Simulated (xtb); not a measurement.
## Si$_{2}$H$_{5}$SF: geometry relaxation (part 1 of 4)

Si$_{2}$H$_{5}$SF, SMILES F[SiH2]S[SiH3], computed with GFN2-xTB (xtb 6.7.1 later snapshot).

The geometry comes from this level: GFN2-xTB.

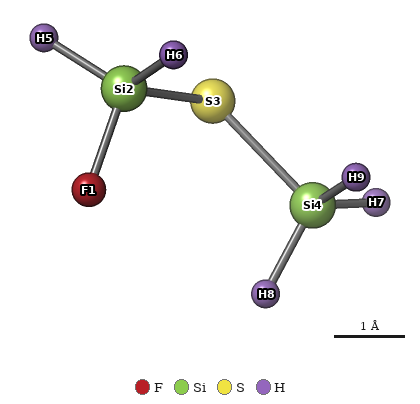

Fig. 1: The input geometry (ball-and-stick view, seen at a tilt; atoms are numbered from 1 in the order of the input). Bond lengths as drawn: F–Si 1.61 Å, H–Si 1.44 to 1.46 Å and S–Si 2.13 to 2.16 Å.

## The input (input.xyz)
```
9

F     -1.140070     0.776630    -1.681250
Si     0.063720     1.462710    -0.862450
S      1.350980    -0.051990    -0.090290
Si     0.043280    -1.443550     0.911240
H      0.852640     2.209130    -1.812680
H     -0.607340     2.187390     0.197560
H      0.991610    -2.350990     1.532770
H     -0.805780    -2.090120    -0.078590
H     -0.749030    -0.699200     1.883700
```

Hardware: 1 thread of Arm Neoverse V2, 24 GiB of memory available, shared host.

Command:
```bash
xtb input.xyz -o vtight --gfn 2 --parallel 1 > input.out
```

## The program's output
```
* xtb version 6.7.1
   ID    Z sym.   atoms
    1    9 F      1
    2   14 Si     2, 4
    3   16 S      3
    4    1 H      5-9

           -------------------------------------------------
          |                Calculation Setup                |
           -------------------------------------------------

          program call               : xtb input.xyz -o vtight --gfn 2 --parallel 1
          coordinate file            : input.xyz
          omp threads                :                     1

           -------------------------------------------------
          |                 G F N 2 - x T B                 |
           -------------------------------------------------

      * Hamiltonian:
        H0-scaling (s, p, d)           1.850000    2.230000    2.230000
        zeta-weighting                 0.500000
      * Dispersion:
        s8                             2.700000
        a1                             0.520000
        a2                             5.000000
        s9                             5.000000
      * Repulsion:
        kExp                           1.500000    1.000000
        rExp                           1.000000
      * Coulomb:
        alpha                          2.000000
        third order                    shell-resolved
        anisotropic                    true
        a3                             3.000000
        a5                             4.000000
        cn-shift                       1.200000
        cn-exp                         4.000000
        max-rad                        5.000000

          ...................................................
          :                      SETUP                      :
          :.................................................:
          :  # basis functions                  39          :
          :  # atomic orbitals                  36          :
          :  # shells                           16          :
          :  # electrons                        26          :
          :  max. iterations                   250          :
          :  Hamiltonian                  GFN2-xTB          :
          :  restarted?                      false          :
          :  GBSA solvation                  false          :
          :  PC potential                    false          :
          :  electronic temp.          300.0000000     K    :
          :  accuracy                    1.0000000          :
          :  -> integral cutoff          0.2500000E+02      :
          :  -> integral neglect         0.1000000E-07      :
          :  -> SCF convergence          0.1000000E-05 Eh   :
          :  -> wf. convergence          0.1000000E-03 e    :
          :  Broyden damping             0.4000000          :
          :  net charge                          0          :
          :  unpaired electrons                  0          :
          ...................................................

 iter      E             dE          RMSdq      gap      omega  full diag
   1    -14.0054603 -0.140055E+02  0.972E+00    5.94       0.0  T
   2    -14.1773269 -0.171867E+00  0.325E+00    4.14       1.0  T
   3    -14.1835631 -0.623613E-02  0.254E+00    4.60       1.0  T
   4    -14.1868041 -0.324109E-02  0.121E+00    4.44       1.0  T
   5    -14.1854743  0.132989E-02  0.869E-01    4.55       1.0  T
   6    -14.1871604 -0.168612E-02  0.246E-01    4.52       1.0  T
   7    -14.1871779 -0.175084E-04  0.124E-01    4.45       1.0  T
   8    -14.1872258 -0.479197E-04  0.385E-02    4.48       1.0  T
   9    -14.1872280 -0.221455E-05  0.131E-02    4.47       2.5  T
  10    -14.1872280 -0.294638E-07  0.813E-03    4.47       4.1  T
  11    -14.1872281 -0.724885E-07  0.337E-03    4.47       9.9  T
  12    -14.1872281 -0.470636E-08  0.108E-03    4.47      31.0  T
  13    -14.1872281 -0.113797E-08  0.391E-04    4.47      85.2  T
  14    -14.1872281 -0.231438E-09  0.128E-04    4.47     261.3  T

   *** convergence criteria satisfied after 14 iterations ***

         #    Occupation            Energy/Eh            Energy/eV
      -------------------------------------------------------------
         1        2.0000           -0.8613634             -23.4389
       ...           ...                  ...                  ...
         7        2.0000           -0.5176138             -14.0850
         8        2.0000           -0.4571071             -12.4385
         9        2.0000           -0.4534877             -12.3400
        10        2.0000           -0.4512143             -12.2782
        11        2.0000           -0.4261632             -11.5965
        12        2.0000           -0.4102108             -11.1624
        13        2.0000           -0.3792437             -10.3197 (HOMO)
        14                         -0.2148628              -5.8467 (LUMO)
        15                         -0.2070230              -5.6334
        16                         -0.2036604              -5.5419
        17                         -0.1977898              -5.3821
        18                         -0.1818425              -4.9482
       ...                                ...                  ...
        36                          0.9159907              24.9254
      -------------------------------------------------------------
                  HL-Gap            0.1643809 Eh            4.4730 eV
             Fermi-level           -0.2970532 Eh           -8.0832 eV

 SCC (total)                   0 d,  0 h,  0 min,  0.006 sec
 SCC setup                      ...        0 min,  0.000 sec (  0.946%)
 Dispersion                     ...        0 min,  0.000 sec (  0.393%)
 classical contributions        ...        0 min,  0.000 sec (  0.099%)
 integral evaluation            ...        0 min,  0.001 sec ( 13.236%)
 iterations                     ...        0 min,  0.003 sec ( 61.740%)
 molecular gradient             ...        0 min,  0.001 sec ( 22.509%)
 printout                       ...        0 min,  0.000 sec (  0.916%)

         :::::::::::::::::::::::::::::::::::::::::::::::::::::
         ::                     SUMMARY                     ::
         :::::::::::::::::::::::::::::::::::::::::::::::::::::
         :: total energy             -14.108164467718 Eh    ::
         :: gradient norm              0.000768794262 Eh/a0 ::
         :: HOMO-LUMO gap              4.473032761925 eV    ::
         ::.................................................::
         :: SCC energy               -14.187224395109 Eh    ::
         :: -> isotropic ES            0.047900546166 Eh    ::
         :: -> anisotropic ES          0.000787240207 Eh    ::
         :: -> anisotropic XC          0.000905217342 Eh    ::
         :: -> dispersion             -0.006422491279 Eh    ::
         :: repulsion energy           0.079059927391 Eh    ::
         :: add. restraining           0.000000000000 Eh    ::
         :: total charge               0.000000000000 e     ::
         :::::::::::::::::::::::::::::::::::::::::::::::::::::

      -----------------------------------------------------------
     |                   =====================                   |
     |                        A N C O P T                        |
     |                   =====================                   |
     |               Approximate Normal Coordinate               |
     |                Rational Function Optimizer                |
      -----------------------------------------------------------

          ...................................................
          :                      SETUP                      :
          :.................................................:
          :   optimization level         verytight          :
          :   max. optcycles                   200          :
          :   ANC micro-cycles                  20          :
          :   degrees of freedom                21          :
          :.................................................:
          :   RF solver                   davidson          :
          :   write xtbopt.log                true          :
          :   linear?                        false          :
          :   energy convergence         0.1000000E-06 Eh   :
          :   grad. convergence          0.2000000E-03 Eh/α :
          :   maximum RF displ.          1.0000000          :
          :   Hlow (freq-cutoff)         0.1000000E-01      :
          :   Hmax (freq-cutoff)         5.0000000          :
          :   S6 in model hess.         20.0000000          :
          ...................................................

generating ANC from exact Hessian ...
Using Lindh-Hessian (1995)
 Shifting diagonal of input Hessian by    1.0353679309959153E-002
 Lowest  eigenvalues of input Hessian
    0.010000    0.010100    0.000000    0.000000    0.000000    0.000000
    0.000000    0.000000    0.010446    0.014754    0.015271    0.016797
    0.023187    0.029531    0.037070    0.037743    0.041169    0.064677
 Highest eigenvalues
    0.369247    0.445784    0.618542    0.636966    0.695481    1.597615

........................................................................
.............................. CYCLE    1 ..............................
........................................................................

 iter      E             dE          RMSdq      gap      omega  full diag
   1    -14.1872281 -0.141872E+02  0.348E-05    4.47       0.0  T
   2    -14.1872281 -0.319211E-11  0.191E-05    4.47    1749.3  T
   3    -14.1872281 -0.705214E-12  0.103E-05    4.47    3241.3  T
     SCC iter.                  ...        0 min,  0.001 sec
     gradient                   ...        0 min,  0.001 sec
 * total energy  :   -14.1081645 Eh     change       -0.3636202E-11 Eh
   gradient norm :     0.0007691 Eh/α   predicted     0.0000000E+00 (-100.00%)
   displ. norm   :     0.0866835 α      lambda       -0.3546312E-04
   maximum displ.:     0.0848316 α      in ANC's #3, #2, #1, ...

........................................................................
.............................. CYCLE    2 ..............................
........................................................................

 iter      E             dE          RMSdq      gap      omega  full diag
   1    -14.1872621 -0.141873E+02  0.539E-02    4.48       0.0  T
   2    -14.1872625 -0.461868E-06  0.380E-02    4.48       1.0  T
   3    -14.1872624  0.885194E-07  0.149E-02    4.48       2.2  T
   4    -14.1872626 -0.154617E-06  0.692E-03    4.48       4.8  T
   5    -14.1872627 -0.795043E-07  0.225E-03    4.48      14.8  T
   6    -14.1872627 -0.402362E-08  0.734E-04    4.48      45.4  T
   7    -14.1872627 -0.373385E-09  0.341E-04    4.48      97.9  T
     SCC iter.                  ...        0 min,  0.002 sec
     gradient                   ...        0 min,  0.001 sec
 * total energy  :   -14.1082050 Eh     change       -0.4048396E-04 Eh
   gradient norm :     0.0007620 Eh/α   predicted    -0.1779130E-04 ( -56.05%)
   displ. norm   :     0.1003997 α      lambda       -0.3226063E-04
   maximum displ.:     0.0840583 α      in ANC's #3, #2, #4, ...

........................................................................
.............................. CYCLE    3 ..............................
........................................................................

 iter      E             dE          RMSdq      gap      omega  full diag
   1    -14.1873734 -0.141874E+02  0.142E-01    4.47       0.0  T
   2    -14.1873743 -0.932783E-06  0.914E-02    4.47       1.0  T
   3    -14.1873741  0.191617E-06  0.241E-02    4.47       1.4  T
   4    -14.1873747 -0.568271E-06  0.970E-03    4.47       3.4  T
   5    -14.1873747 -0.107348E-07  0.203E-03    4.47      16.4  T
   6    -14.1873747 -0.188848E-09  0.183E-03    4.47      18.2  T
   7    -14.1873747 -0.315418E-08  0.937E-04    4.47      35.6  T
   8    -14.1873747 -0.415950E-09  0.483E-04    4.47      69.0  T
     SCC iter.                  ...        0 min,  0.002 sec
     gradient                   ...        0 min,  0.001 sec
 * total energy  :   -14.1082265 Eh     change       -0.2156576E-04 Eh
   gradient norm :     0.0012152 Eh/α   predicted    -0.1620322E-04 ( -24.87%)
   displ. norm   :     0.0567692 α      lambda       -0.1724953E-04
   maximum displ.:     0.0408509 α      in ANC's #3, #2, #7, ...

........................................................................
.............................. CYCLE    4 ..............................
........................................................................

 iter      E             dE          RMSdq      gap      omega  full diag
   1    -14.1872725 -0.141873E+02  0.722E-02    4.47       0.0  T
   2    -14.1872729 -0.385962E-06  0.466E-02    4.48       1.0  T
   3    -14.1872727  0.160066E-06  0.134E-02    4.47       2.5  T
   4    -14.1872730 -0.300875E-06  0.394E-03    4.48       8.5  T
   5    -14.1872730 -0.224582E-08  0.230E-03    4.48      14.5  T
   6    -14.1872730 -0.570209E-08  0.137E-03    4.48      24.3  T
   7    -14.1872730 -0.590324E-09  0.720E-04    4.48      46.3  T
   8    -14.1872730 -0.259705E-09  0.417E-04    4.48      80.0  T
     SCC iter.                  ...        0 min,  0.002 sec
     gradient                   ...        0 min,  0.001 sec
 * total energy  :   -14.1082404 Eh     change       -0.1384176E-04 Eh
   gradient norm :     0.0005460 Eh/α   predicted    -0.8637916E-05 ( -37.60%)
   displ. norm   :     0.0520975 α      lambda       -0.8571061E-05
   maximum displ.:     0.0398954 α      in ANC's #2, #3, #8, ...

........................................................................
.............................. CYCLE    5 ..............................
........................................................................

 iter      E             dE          RMSdq      gap      omega  full diag
   1    -14.1873876 -0.141874E+02  0.873E-02    4.48       0.0  T
   2    -14.1873878 -0.259081E-06  0.579E-02    4.48       1.0  T
   3    -14.1873877  0.824364E-07  0.106E-02    4.48       3.2  T
   4    -14.1873880 -0.224077E-06  0.423E-03    4.48       7.9  T
   5    -14.1873880 -0.160773E-07  0.108E-03    4.48      30.8  T
   6    -14.1873880 -0.264359E-09  0.601E-04    4.48      55.5  T
   7    -14.1873880  0.245670E-11  0.384E-04    4.48      86.9  T
     SCC iter.                  ...        0 min,  0.002 sec
     gradient                   ...        0 min,  0.001 sec
 * total energy  :   -14.1082462 Eh     change       -0.5813337E-05 Eh
   gradient norm :     0.0004997 Eh/α   predicted    -0.4291821E-05 ( -26.17%)
   displ. norm   :     0.0247980 α      lambda       -0.3493242E-05
   maximum displ.:     0.0228586 α      in ANC's #2, #3, #8, ...

........................................................................
.............................. CYCLE    6 ..............................
........................................................................

 iter      E             dE          RMSdq      gap      omega  full diag
   1    -14.1874198 -0.141874E+02  0.274E-02    4.48       0.0  T
   2    -14.1874199 -0.417294E-07  0.184E-02    4.48       1.8  T
   3    -14.1874199 -0.493002E-08  0.402E-03    4.48       8.3  T
   4    -14.1874199 -0.108504E-07  0.201E-03    4.48      16.6  T
   5    -14.1874199 -0.567331E-08  0.605E-04    4.48      55.1  T
   6    -14.1874199 -0.514540E-10  0.421E-04    4.48      79.2  T
     SCC iter.                  ...        0 min,  0.001 sec
     gradient                   ...        0 min,  0.001 sec
 * total energy  :   -14.1082501 Eh     change       -0.3942001E-05 Eh
   gradient norm :     0.0002698 Eh/α   predicted    -0.1745239E-05 ( -55.73%)
   displ. norm   :     0.0208590 α      lambda       -0.2514932E-05
   maximum displ.:     0.0194056 α      in ANC's #2, #3, #6, ...

........................................................................
.............................. CYCLE    7 ..............................
........................................................................
```

Timing: the xtb run behind this (9 atoms in its input) took 0.099 s of wall time on one thread of Arm Neoverse V2. The machine was shared with other jobs.
